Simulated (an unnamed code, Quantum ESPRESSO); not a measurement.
# Complex bands of SrZrO3, cubic perovskite type, lattice constant set to 4.305 Å, part 2 of 4

Wanted: the complex band structure of SrZrO3, cubic perovskite type, lattice constant set to 4.305 Å, as for a tunnel barrier.

Quantum ESPRESSO 7.5; plane-wave DFT, PBE, SG15 norm-conserving pseudopotentials; cross-check by the unnamed code with PAW datasets.

So far. Step 2 (Self-consistent run): The run needed 11 iterations to bring the estimated error under 1e-09 Ry.

The structure was built from a prototype and need not be the compound's stable phase.

## Step 3: Complex bands with pwcond.x

Level of this step: complex band structure by pwcond; plane-wave DFT, PBE, SG15 norm-conserving pseudopotentials (Quantum ESPRESSO).

ikind = 0 solves one period of the crystal for all kz, real and complex, at each energy and k across. ewind and epsproj trim the two-dimensional plane-wave basis; nz1 sets the subslabs.

cbs.in reads:

```
&inputcond
  outdir = './out'
  prefixl = 'scf'
  band_file = 'cbs'
  ikind = 0
  ewind = 4.0
  epsproj = 1e-05
  nz1 = 7
  energy0 = 4.48
  denergy = -0.16
/
4
  0.00000000 0.00000000 1.00000000
  0.50000000 0.00000000 1.00000000
  0.50000000 0.50000000 1.00000000
  0.25000000 0.00000000 1.00000000
41
```

Launch:

```
$ OMP_NUM_THREADS=1 mpirun -n 2 pwcond.x -in cbs.in > cbs.out
```

Output:

```text
[banner, memory and clock lines left out]
Program PWCOND v.7.5 starts

          URL

     ./out/scf.save/

     IMPORTANT: XC functional enforced from input :
     Exchange-correlation= PBE
                           (   1   4   3   4   0   0   0)
     Any further DFT definition will be discarded
     Please, verify this is what you really want

     Reading collected, re-writing distributed wavefunctions

===== INPUT FILE containing the left lead =====

     GEOMETRY:

     lattice parameter (alat)  =       8.1353  a.u.
     the volume                =     538.4137 (a.u.)^3
     the cross section         =      66.1826 (a.u.)^2
     l of the unit cell        =       1.0000 (alat)
     number of atoms/cell      =            5
     number of atomic types    =            3

     crystal axes: (cart. coord. in units of alat)
               a(1) = (  1.0000  0.0000  0.0000 )
               a(2) = (  0.0000  1.0000  0.0000 )
               a(3) = (  0.0000  0.0000  1.0000 )

   Cartesian axes

     site n.     atom                  positions (alat units)
          1        Sr     tau(  1)=(  0.0000  0.0000  1.0000  )
          2        O      tau(  2)=(  0.5000  0.5000  1.0000  )
          3        Zr     tau(  3)=(  0.5000  0.5000  0.5000  )
          4        O      tau(  4)=(  0.5000  0.0000  0.5000  )
          5        O      tau(  5)=(  0.0000  0.5000  0.5000  )

     nr1s                      =           45
     nr2s                      =           45
     nr3s                      =           45
     nr1sx                     =           45
     nr2sx                     =           45
     nr3sx                     =           45
     nr1                       =           45
     nr2                       =           45
     nr3                       =           45
     nr1x                      =           45
     nr2x                      =           45
     nr3x                      =           45

 _______________________________
  Radii of nonlocal spheres:

     type       ibeta     ang. mom.          radius (alat units)
       Sr         1         0                    0.3405
       Sr         2         0                    0.3405
       Sr         3         1                    0.3233
       Sr         4         1                    0.3294
       Sr         5         2                    0.2950
       Sr         6         2                    0.2950
       O          1         0                    0.1561
       O          2         0                    0.1549
       O          3         1                    0.1733
       O          4         1                    0.1745
       Zr         1         0                    0.2987
       Zr         2         0                    0.2975
       Zr         3         1                    0.2336
       Zr         4         1                    0.2348
       Zr         5         2                    0.2704
       Zr         6         2                    0.2704
----- General information -----

----- Complex band structure calculation -----

     nrx                       =           45
     nry                       =           45
     nz1                       =            7

     energy0               =         4.5E+00
     denergy               =        -1.6E-01
     nenergy               =         41
     ecut2d                =         6.0E+01
     ewind                 =         4.0E+00
     epsproj               =         1.0E-05

     number of k_|| points=    4
                       cryst. coord.
        k(    1) = (   0.0000000   0.0000000), wk =   0.2500000
        k(    2) = (   0.5000000   0.0000000), wk =   0.2500000
        k(    3) = (   0.5000000   0.5000000), wk =   0.2500000
        k(    4) = (   0.2500000   0.0000000), wk =   0.2500000
----- Information about left lead -----

     nocros                   =           26
     noins                    =           34
     norb                     =           86
     norbf                    =           86
     nrz                      =           45

      iorb      type   ibeta   ang. mom.   m       position (alat)
        1        1       1        0        1   taunew(   1)=(  0.0000  0.0000  0.0000)
        2        1       2        0        1   taunew(   2)=(  0.0000  0.0000  0.0000)
        3        1       3        1        1   taunew(   3)=(  0.0000  0.0000  0.0000)
        4        1       3        1        2   taunew(   4)=(  0.0000  0.0000  0.0000)
        5        1       3        1        3   taunew(   5)=(  0.0000  0.0000  0.0000)
        6        1       4        1        1   taunew(   6)=(  0.0000  0.0000  0.0000)
        7        1       4        1        2   taunew(   7)=(  0.0000  0.0000  0.0000)
        8        1       4        1        3   taunew(   8)=(  0.0000  0.0000  0.0000)
        9        1       5        2        1   taunew(   9)=(  0.0000  0.0000  0.0000)
       10        1       5        2        2   taunew(  10)=(  0.0000  0.0000  0.0000)
       11        1       5        2        3   taunew(  11)=(  0.0000  0.0000  0.0000)
       12        1       5        2        4   taunew(  12)=(  0.0000  0.0000  0.0000)
       13        1       5        2        5   taunew(  13)=(  0.0000  0.0000  0.0000)
       14        1       6        2        1   taunew(  14)=(  0.0000  0.0000  0.0000)
       15        1       6        2        2   taunew(  15)=(  0.0000  0.0000  0.0000)
       16        1       6        2        3   taunew(  16)=(  0.0000  0.0000  0.0000)
       17        1       6        2        4   taunew(  17)=(  0.0000  0.0000  0.0000)
       18        1       6        2        5   taunew(  18)=(  0.0000  0.0000  0.0000)
       19        2       1        0        1   taunew(  19)=(  0.5000  0.5000  0.0000)
       20        2       2        0        1   taunew(  20)=(  0.5000  0.5000  0.0000)
       21        2       3        1        1   taunew(  21)=(  0.5000  0.5000  0.0000)
       22        2       3        1        2   taunew(  22)=(  0.5000  0.5000  0.0000)
       23        2       3        1        3   taunew(  23)=(  0.5000  0.5000  0.0000)
       24        2       4        1        1   taunew(  24)=(  0.5000  0.5000  0.0000)
       25        2       4        1        2   taunew(  25)=(  0.5000  0.5000  0.0000)
       26        2       4        1        3   taunew(  26)=(  0.5000  0.5000  0.0000)
       27        3       1        0        1   taunew(  27)=(  0.5000  0.5000  0.5000)
       28        3       2        0        1   taunew(  28)=(  0.5000  0.5000  0.5000)
       29        3       3        1        1   taunew(  29)=(  0.5000  0.5000  0.5000)
       30        3       3        1        2   taunew(  30)=(  0.5000  0.5000  0.5000)
       31        3       3        1        3   taunew(  31)=(  0.5000  0.5000  0.5000)
       32        3       4        1        1   taunew(  32)=(  0.5000  0.5000  0.5000)
       33        3       4        1        2   taunew(  33)=(  0.5000  0.5000  0.5000)
       34        3       4        1        3   taunew(  34)=(  0.5000  0.5000  0.5000)
       35        3       5        2        1   taunew(  35)=(  0.5000  0.5000  0.5000)
       36        3       5        2        2   taunew(  36)=(  0.5000  0.5000  0.5000)
       37        3       5        2        3   taunew(  37)=(  0.5000  0.5000  0.5000)
       38        3       5        2        4   taunew(  38)=(  0.5000  0.5000  0.5000)
       39        3       5        2        5   taunew(  39)=(  0.5000  0.5000  0.5000)
       40        3       6        2        1   taunew(  40)=(  0.5000  0.5000  0.5000)
       41        3       6        2        2   taunew(  41)=(  0.5000  0.5000  0.5000)
       42        3       6        2        3   taunew(  42)=(  0.5000  0.5000  0.5000)
       43        3       6        2        4   taunew(  43)=(  0.5000  0.5000  0.5000)
       44        3       6        2        5   taunew(  44)=(  0.5000  0.5000  0.5000)
       45        2       1        0        1   taunew(  45)=(  0.5000  0.0000  0.5000)
       46        2       2        0        1   taunew(  46)=(  0.5000  0.0000  0.5000)
       47        2       3        1        1   taunew(  47)=(  0.5000  0.0000  0.5000)
       48        2       3        1        2   taunew(  48)=(  0.5000  0.0000  0.5000)
       49        2       3        1        3   taunew(  49)=(  0.5000  0.0000  0.5000)
       50        2       4        1        1   taunew(  50)=(  0.5000  0.0000  0.5000)
       51        2       4        1        2   taunew(  51)=(  0.5000  0.0000  0.5000)
       52        2       4        1        3   taunew(  52)=(  0.5000  0.0000  0.5000)
       53        2       1        0        1   taunew(  53)=(  0.0000  0.5000  0.5000)
       54        2       2        0        1   taunew(  54)=(  0.0000  0.5000  0.5000)
       55        2       3        1        1   taunew(  55)=(  0.0000  0.5000  0.5000)
       56        2       3        1        2   taunew(  56)=(  0.0000  0.5000  0.5000)
       57        2       3        1        3   taunew(  57)=(  0.0000  0.5000  0.5000)
       58        2       4        1        1   taunew(  58)=(  0.0000  0.5000  0.5000)
       59        2       4        1        2   taunew(  59)=(  0.0000  0.5000  0.5000)
       60        2       4        1        3   taunew(  60)=(  0.0000  0.5000  0.5000)
       61        1       1        0        1   taunew(  61)=(  0.0000  0.0000  1.0000)
       62        1       2        0        1   taunew(  62)=(  0.0000  0.0000  1.0000)
       63        1       3        1        1   taunew(  63)=(  0.0000  0.0000  1.0000)
       64        1       3        1        2   taunew(  64)=(  0.0000  0.0000  1.0000)
       65        1       3        1        3   taunew(  65)=(  0.0000  0.0000  1.0000)
       66        1       4        1        1   taunew(  66)=(  0.0000  0.0000  1.0000)
       67        1       4        1        2   taunew(  67)=(  0.0000  0.0000  1.0000)
       68        1       4        1        3   taunew(  68)=(  0.0000  0.0000  1.0000)
       69        1       5        2        1   taunew(  69)=(  0.0000  0.0000  1.0000)
       70        1       5        2        2   taunew(  70)=(  0.0000  0.0000  1.0000)
       71        1       5        2        3   taunew(  71)=(  0.0000  0.0000  1.0000)
       72        1       5        2        4   taunew(  72)=(  0.0000  0.0000  1.0000)
       73        1       5        2        5   taunew(  73)=(  0.0000  0.0000  1.0000)
       74        1       6        2        1   taunew(  74)=(  0.0000  0.0000  1.0000)
       75        1       6        2        2   taunew(  75)=(  0.0000  0.0000  1.0000)
       76        1       6        2        3   taunew(  76)=(  0.0000  0.0000  1.0000)
       77        1       6        2        4   taunew(  77)=(  0.0000  0.0000  1.0000)
       78        1       6        2        5   taunew(  78)=(  0.0000  0.0000  1.0000)
       79        2       1        0        1   taunew(  79)=(  0.5000  0.5000  1.0000)
       80        2       2        0        1   taunew(  80)=(  0.5000  0.5000  1.0000)
       81        2       3        1        1   taunew(  81)=(  0.5000  0.5000  1.0000)
       82        2       3        1        2   taunew(  82)=(  0.5000  0.5000  1.0000)
       83        2       3        1        3   taunew(  83)=(  0.5000  0.5000  1.0000)
       84        2       4        1        1   taunew(  84)=(  0.5000  0.5000  1.0000)
       85        2       4        1        2   taunew(  85)=(  0.5000  0.5000  1.0000)
       86        2       4        1        3   taunew(  86)=(  0.5000  0.5000  1.0000)
 ngper, shell number =          317          44
 ngper, n2d =          317         159
---  E-Ef =    4.4800000  k =    0.0000000   0.0000000
---  ie =          1  ik =          1
 Nchannels of the left tip =            3
 Right moving states:
   k1(2pi/a)   k2(2pi/a)   E-Ef (eV)
   0.1821484   0.0000000   4.4800000
   0.3125103  -0.0000000   4.4800000
   0.3125103  -0.0000000   4.4800000
 Left moving states:
   k1(2pi/a)   k2(2pi/a)   E-Ef (eV)
  -0.1821484   0.0000000   4.4800000
  -0.3125103  -0.0000000   4.4800000
  -0.3125103  -0.0000000   4.4800000

---  E-Ef =    4.3200000  k =    0.0000000   0.0000000
---  ie =          2  ik =          1
 Nchannels of the left tip =            3
 Right moving states:
   k1(2pi/a)   k2(2pi/a)   E-Ef (eV)
   0.1532036   0.0000000   4.3200000
   0.2862260  -0.0000000   4.3200000
   0.2862260  -0.0000000   4.3200000
 Left moving states:
   k1(2pi/a)   k2(2pi/a)   E-Ef (eV)
  -0.1532036   0.0000000   4.3200000
  -0.2862260  -0.0000000   4.3200000
  -0.2862260  -0.0000000   4.3200000
[... further energies and points left out ...]
---  E-Ef =   -1.7600000  k =    0.2500000   0.0000000
---  ie =         40  ik =          4
 Nchannels of the left tip =            2
 Right moving states:
   k1(2pi/a)   k2(2pi/a)   E-Ef (eV)
  -0.1316383   0.0000000  -1.7600000
  -0.3552266   0.0000000  -1.7600000
 Left moving states:
   k1(2pi/a)   k2(2pi/a)   E-Ef (eV)
   0.1316383   0.0000000  -1.7600000
   0.3552266   0.0000000  -1.7600000

---  E-Ef =   -1.9200000  k =    0.2500000   0.0000000
---  ie =         41  ik =          4
 Nchannels of the left tip =            3
 Right moving states:
   k1(2pi/a)   k2(2pi/a)   E-Ef (eV)
  -0.0382281   0.0000000  -1.9200000
  -0.1687656   0.0000000  -1.9200000
  -0.1971382   0.0000000  -1.9200000
 Left moving states:
   k1(2pi/a)   k2(2pi/a)   E-Ef (eV)
   0.0382281   0.0000000  -1.9200000
   0.1687656   0.0000000  -1.9200000
   0.1971382   0.0000000  -1.9200000

Note: The following floating-point exceptions are signalling: IEEE_UNDERFLOW_FLAG IEEE_DENORMAL
Note: The following floating-point exceptions are signalling: IEEE_UNDERFLOW_FLAG IEEE_DENORMAL
```

Read from the output:

| Item | Value |
| --- | --- |
| peak of the smallest κ at the zone centre | 0.281 Å⁻¹ |
| energy of the peak at the zone centre | 2.08 eV |
| peak of the smallest κ at (1/2, 0) | 0.319 Å⁻¹ |
| peak of the smallest κ at (1/4, 0) | 0.31 Å⁻¹ |

K across = (0, 0) in the cell's reciprocal vectors; values within 0.0025 1/Å of each other count once, columns are sorted by size at each energy, a dash where no further value was kept. Table of Im kz of the slowest decaying states by energy, zero at the highest filled level of the SCF mesh:

| energy (eV) | decay 1 (Å⁻¹) | decay 2 (Å⁻¹) | decay 3 (Å⁻¹) |
| --- | --- | --- | --- |
| -1.92 | 0.211 | 0.458 | 0.949 |
| -1.60 | 0.212 | 0.301 | 0.556 |
| -1.12 | 0.348 | 0.901 | 0.992 |
| -0.80 | 0.133 | 0.174 | 0.399 |
| -0.48 | 0.336 | 0.382 | 0.433 |
| 0.00 | 0.164 | 0.289 | 0.435 |
| 0.32 | 0.205 | 0.323 | 0.47 |
| 0.64 | 0.232 | 0.338 | 0.478 |
| 1.12 | 0.26 | 0.34 | 0.474 |
| 1.44 | 0.271 | 0.331 | 0.466 |
| 1.92 | 0.28 | 0.301 | 0.447 |
| 2.24 | 0.268 | 0.28 | 0.43 |
| 2.56 | 0.221 | 0.274 | 0.409 |
| 3.04 | 0.076 | 0.204 | 0.246 |
| 3.36 | 0.207 | 0.356 | 0.424 |
| 3.68 | 0.135 | 0.328 | 0.336 |
| 4.16 | 0.299 | 0.313 | 0.381 |
| 4.48 | 0.237 | 0.24 | 0.334 |

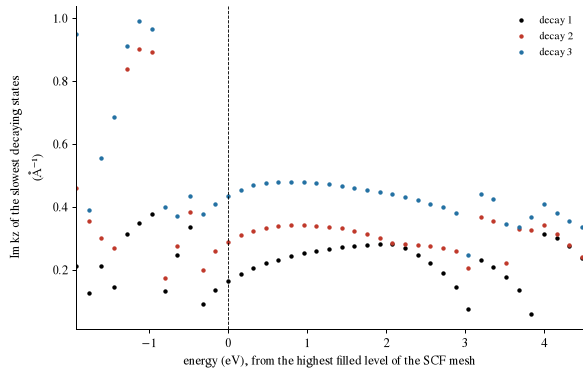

Im kz of the slowest decaying states, plotted against energy.

K across = (0, 0) in the cell's reciprocal vectors. The Re kz of states that move upwards by energy, zero at the highest filled level of the SCF mesh:

| energy (eV) | channel 1 (Å⁻¹) | channel 2 (Å⁻¹) | channel 3 (Å⁻¹) | channel 4 (Å⁻¹) |
| --- | --- | --- | --- | --- |
| -1.440 | -0.441 | -0.441 | -0.345 | - |
| -0.960 | -0.212 | -0.169 | -0.148 | -0.148 |
| -0.480 | -0.212 | -0.212 | -0.0504 | - |
| 0.000 | - | - | - | - |
| 0.480 | - | - | - | - |
| 0.960 | - | - | - | - |
| 1.440 | - | - | - | - |
| 1.920 | - | - | - | - |
| 2.560 | - | - | - | - |
| 3.040 | - | - | - | - |
| 3.520 | 0.221 | 0.221 | - | - |
| 4.000 | 0.114 | 0.343 | 0.343 | - |

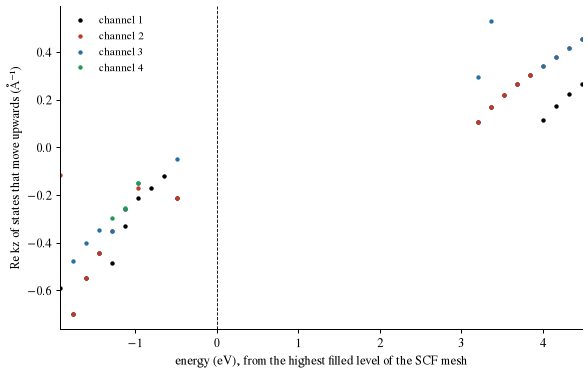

Re kz of states that move upwards against energy.

K across = (1/2, 0) in the cell's reciprocal vectors; values within 0.0025 1/Å of each other count once, columns are sorted by size at each energy, a dash where no further value was kept. Im kz of the slowest decaying states against energy, zero at the highest filled level of the SCF mesh:

| energy (eV) | decay 1 (Å⁻¹) | decay 2 (Å⁻¹) | decay 3 (Å⁻¹) |
| --- | --- | --- | --- |
| -1.92 | 0.026 | 0.377 | 0.762 |
| -1.44 | 0.058 | 0.379 | 0.441 |
| -0.96 | 0.404 | 0.576 | 0.843 |
| -0.48 | 0.099 | 0.161 | 0.559 |
| 0.00 | 0.2 | 0.315 | 0.646 |
| 0.48 | 0.249 | 0.361 | 0.551 |
| 0.96 | 0.28 | 0.375 | 0.579 |
| 1.60 | 0.306 | 0.362 | 0.587 |
| 2.08 | 0.317 | 0.333 | 0.58 |
| 2.56 | 0.284 | 0.323 | 0.563 |
| 3.04 | 0.201 | 0.324 | 0.537 |
| 3.52 | 0.319 | 0.5 | 0.67 |
| 4.00 | 0.311 | 0.45 | 0.645 |
| 4.48 | 0.296 | 0.377 | 0.572 |

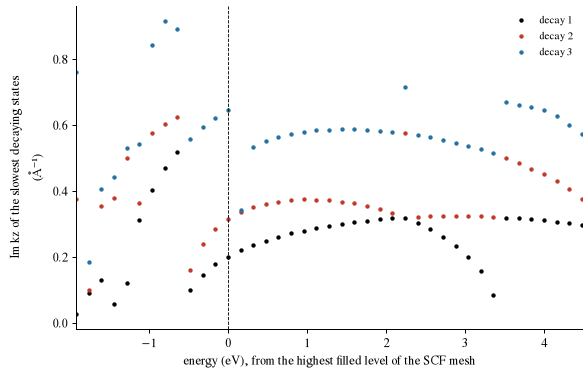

Im kz of the slowest decaying states against energy.

K across = (1/2, 1/2) in the cell's reciprocal vectors; values within 0.0025 1/Å of each other count once, columns are sorted by size at each energy, a dash where no further value was kept. The Im kz of the slowest decaying states by energy, zero at the highest filled level of the SCF mesh:

| energy (eV) | decay 1 (Å⁻¹) | decay 2 (Å⁻¹) | decay 3 (Å⁻¹) |
| --- | --- | --- | --- |
| -1.440 | 0.091 | 0.594 | 0.997 |
| -0.960 | 0.068 | 0.634 | 1.01 |
| -0.480 | 0.183 | 0.662 | 0.82 |
| 0.000 | 0.106 | 0.239 | 0.314 |
| 0.480 | 0.275 | 0.35 | 0.696 |
| 0.960 | 0.3 | 0.465 | 0.705 |
| 1.440 | 0.318 | 0.538 | 0.708 |
| 1.920 | 0.33 | 0.583 | 0.707 |
| 2.560 | 0.338 | 0.607 | 0.699 |
| 3.040 | 0.339 | 0.603 | 0.687 |
| 3.520 | 0.335 | 0.583 | 0.671 |
| 4.000 | 0.327 | 0.549 | 0.602 |

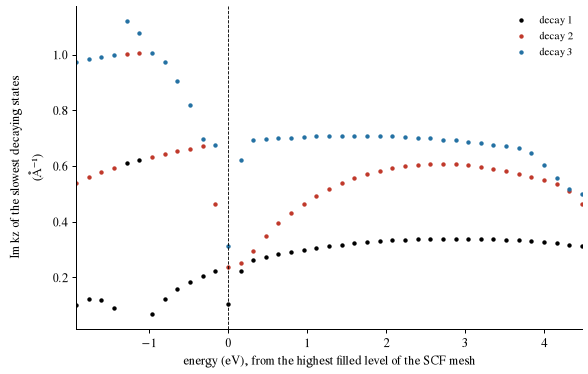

Im kz of the slowest decaying states against energy.

K across = (1/4, 0) in the cell's reciprocal vectors; values within 0.0025 1/Å of each other count once, columns are sorted by size at each energy, a dash where no further value was kept. Im kz of the slowest decaying states against energy, zero at the highest filled level of the SCF mesh:

| energy (eV) | decay 1 (Å⁻¹) | decay 2 (Å⁻¹) | decay 3 (Å⁻¹) |
| --- | --- | --- | --- |
| -1.92 | 0.035 | 0.619 | 0.676 |
| -1.44 | 0.09 | 0.468 | 0.662 |
| -0.96 | 0.407 | 0.444 | 0.457 |
| -0.48 | 0.075 | 0.116 | 0.208 |
| 0.00 | 0.191 | 0.303 | 0.426 |
| 0.48 | 0.242 | 0.348 | 0.475 |
| 0.96 | 0.274 | 0.359 | 0.494 |
| 1.60 | 0.3 | 0.343 | 0.494 |
| 2.08 | 0.31 | 0.479 | 0.685 |
| 2.56 | 0.253 | 0.316 | 0.452 |
| 3.04 | 0.147 | 0.317 | 0.411 |
| 3.52 | 0.319 | 0.344 | 0.587 |
| 4.00 | 0.202 | 0.311 | 0.346 |
| 4.48 | 0.21 | 0.326 | 0.335 |

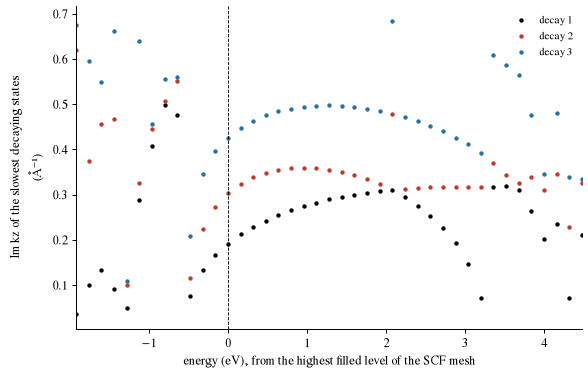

Im kz of the slowest decaying states against energy.

(Continued in part 3 of 4.)

[Logs are printed without paths, hosts, clocks, repeated set-up lines and the standing remarks that a program may print on its own settings, such as how far it seeks lower states.]

[Hosts, paths, dates, database ids (printed as entryN), source tags and the programs' standing remarks are cut or masked in the printed files.]

[Maps of the electrostatic potential energy from the unnamed code leave out the sawtooth potential of an applied field or a dipole correction, so their vacuum need not be flat; planar profiles and work functions include it.]
